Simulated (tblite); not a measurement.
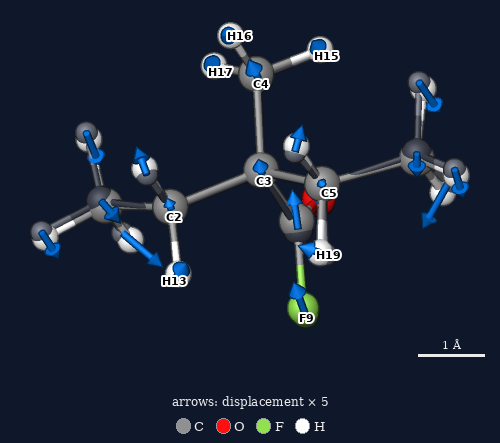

This is a relaxation of C$_{7}$H$_{13}$FO. The starting structure is drawn faded, the final one solid; blue arrows show the displacements, 5 times their true length. The two geometries are superimposed by the best rigid fit.

A ball-and-stick model, seen at a tilt.

These are results of GFN2-xTB geometry optimisation, gas phase (tblite 0.8.0), not measurements. 

Q: What did the optimiser do to the structure, and how much energy did it gain?

A: The atom that moves furthest after the best rigid fit is an H atom (0.18 Å). By element the largest moves are H 0.18 Å, F 0.14 Å, C 0.13 Å, O 0.09 Å. Some distances before and after: C–O 1.220 → 1.180 Å, C–F 1.335 → 1.371 Å, C–C 1.525 → 1.502 Å, C–H 1.108 → 1.087 Å. Bond angles that change, for instance: C–C–F 117.9° → 111.4°, C–C–O 125.3° → 130.4°, C–C–C 110.9° → 108.7°. The energy falls by 17.2 kJ/mol in 76 geometry steps. Cost: 0.44 s on 1 thread of Arm Neoverse V2, with other jobs on the host.
